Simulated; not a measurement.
Single-point calculation, with input and output: CH4GaO

System: CH4GaO, multiplicity 2.
Method: MP2/def2-TZVP, UHF.

The geometry was optimised with B3LYP/def2-SVP.

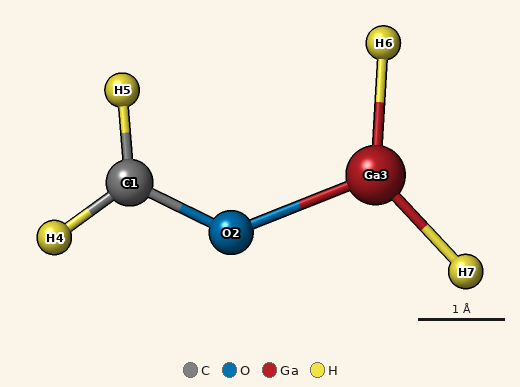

*The structure as given in the input (ball-and-stick view, seen on its broad side; atoms are numbered from 1 in the order of the input). Sticks mark near contacts.*

Bond lengths as drawn: C–H 1.09 to 1.10 Å, C–O 1.33 Å, Ga–H 1.55 to 1.56 Å and Ga–O 1.82 Å.

### Input
```yaml
crystal:
  periodic: [false, false, false]
  atoms:
    - {symbol: C, position_ang: [-0.553093, 0.817528, -0.678973]}
    - {symbol: O, position_ang: [-0.555155, -0.343072, -0.033820]}
    - {symbol: Ga, position_ang: [0.797353, -1.362777, 0.635752]}
    - {symbol: H, position_ang: [-1.521502, 1.226697, -0.980175]}
    - {symbol: H, position_ang: [0.386372, 1.340081, -0.898022]}
    - {symbol: H, position_ang: [2.233704, -0.783958, 0.421686]}
    - {symbol: H, position_ang: [0.243021, -2.648699, 1.309252]}
basis:
  gaussian: {orbitals: def2-TZVP}
magnetization: {spin_polarized: true, initial_magnetization: 1}
correlation: {method: mp2, frozen_orbitals: {C: 1, Ga: 9, H: 0, O: 1}}
```

Launch command:
```bash
dft run job.yaml --threads 1 --pin off --max-ram 3480MiB --events-out events.jsonl --progress --plain --runs-dir runs
```

### Output
```
Functional definition: HF
  name "HF"
  exchange = exact_x
  correlation = 0
926 factors; integrals over basis functions are off by at most 1.1e-3 eV
mean field evaluation 1: about -55462.6929 eV, gradient 2.3e1 eV
mean field evaluation 2: about -55462.6963 eV, gradient 2.3e1 eV
mean field evaluation 4: about -55465.1790 eV, gradient 2.9e0 eV
mean field evaluation 8: about -55465.2493 eV, gradient 2.6e-1 eV
mean field -55465.25077706 eV, -2038.3103703595 hartree, gradient 4.2e-6 eV, S^2 0.764064; 0 other end points of the search recorded, 0 dependent functions left out
11 core orbitals not correlated: weight in the atoms' cores, before any rotation towards them, 1.000 or more for the frozen orbitals, at most 0.000 for the correlated occupied ones
reference -55465.25077706 eV, -2038.3103703595 hartree; 14, 13 occupied and 109, 110 virtual orbitals, 926 factors
second order -16.37578416 eV of doubles, -0.00000000 eV of singles
Total energy: -55481.62656122 eV, -2038.9121693275 hartree
```

### Results in brief

```json
{"quantity": "outcome", "value": "converged"}
{"quantity": "total energy", "value": "−2038.912169 hartree"}
{"quantity": "SCF energy", "value": "−2038.310370 hartree"}
{"quantity": "MP2 energy", "value": "−2038.912169 hartree"}
{"quantity": "correlation energy", "value": "−0.601799 hartree"}
{"quantity": "basis functions", "value": "134"}
{"quantity": "⟨S²⟩", "value": "0.764"}
{"quantity": "SCF solution under orbital rotations", "value": "stable"}
{"quantity": "hardware", "value": "1 thread of AMD EPYC (Zen 5), 64 GiB of memory available, shared host"}
{"quantity": "wall time", "value": "1.8 s"}
{"quantity": "peak memory", "value": "0.29 GiB"}
```
